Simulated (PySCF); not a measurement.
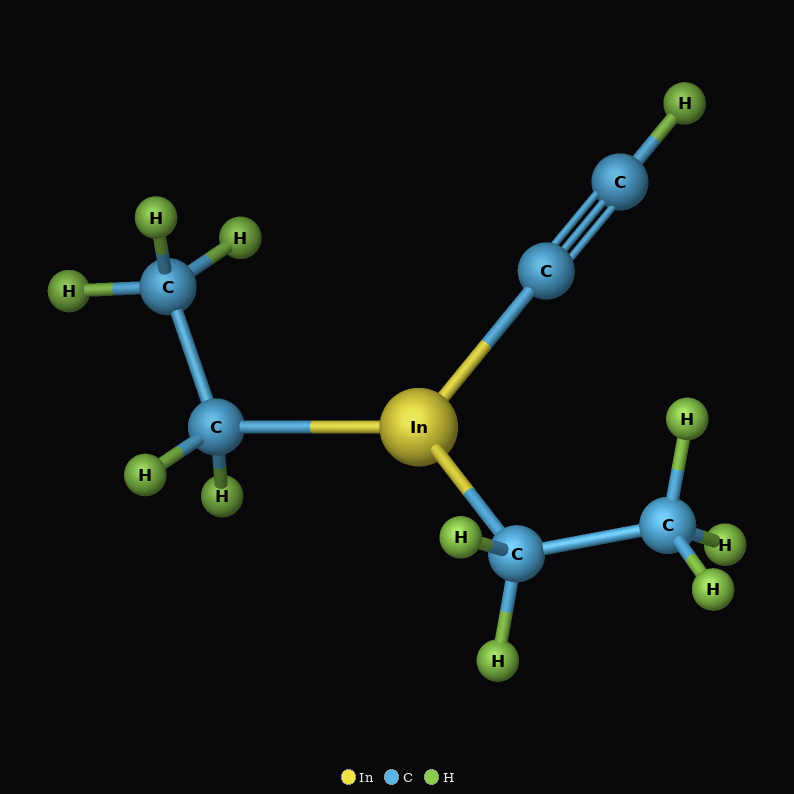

Computed geometry: PBE0-D3(BJ)/def2-SVP optimisation. No frequency run is at hand to confirm it as a minimum. Properties computed with CAM-B3LYP/def2-SVPD, gas phase, core potentials on In (PySCF 2.14.0). Excitations: vertical, linear response.

Question: What is the brightest of the 10 lowest singlets?

Answer: 5.87 eV.

Question: Estimate the HOMO energy (Kohn–Sham orbital).

Answer: −8.09 eV.

Question: What is the LUMO energy (Kohn–Sham orbital)?

Answer: −0.51 eV.

Question: Give the mean static polarisability at this level.

Answer: 108.0 bohr³.

Time and hardware: the TDDFT CAM-B3LYP/def2-SVPD run behind this (18 atoms in its input) took 3.5 min of wall time on one thread of AMD EPYC, with a peak memory of 1.3 GiB. The host was shared with other jobs.
